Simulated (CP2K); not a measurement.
# The C K edge of isocyanobenzene in the gas phase

Isocyanobenzene (C₇H₅N) as a free molecule: its C 1s excitations, computed by linear-response time-dependent DFT in CP2K (PBE with 45 % exact exchange, aug-cc-pVDZ basis) at a relaxed geometry; the core level is corrected by the GW2X method. Each line is drawn as a Gaussian of 0.5 eV full width. Dashed lines mark the ionisation thresholds.

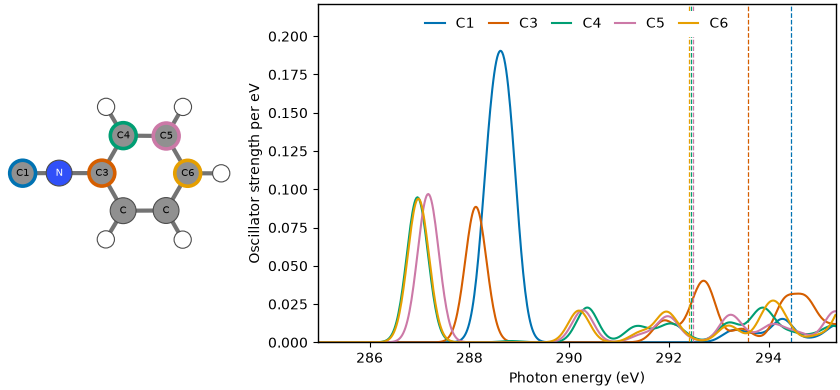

The first maxima lie at 287.0 eV for C4 (bonded to two C and H), 287.0 eV for C6 (bonded to two C and H), 287.2 eV for C5 (bonded to two C and H), 288.1 eV for C3 (bonded to two C and N) and 288.6 eV for C1 (bonded to N). The level of C1 is the deepest: its ionisation energy, 294.5 eV, exceeds that of C6 by 2.0 eV. C4 and C5 stand for several atoms each with the same bonds; the curves are for one atom. Against measured spectra such C 1s lines come out up to 2.5 eV too high, by how much varies from molecule to molecule. Vibrations aren't included. Lines above the threshold stand for a continuum and depend on the basis set.

Run time: 67 s on 2 threads of Intel Xeon 6975P-C (Granite Rapids), shared host (CP2K, core-level spectrum, PBEh(45%), all-electron, C7H5N, 13 atoms, basis aug-cc-pVDZ).
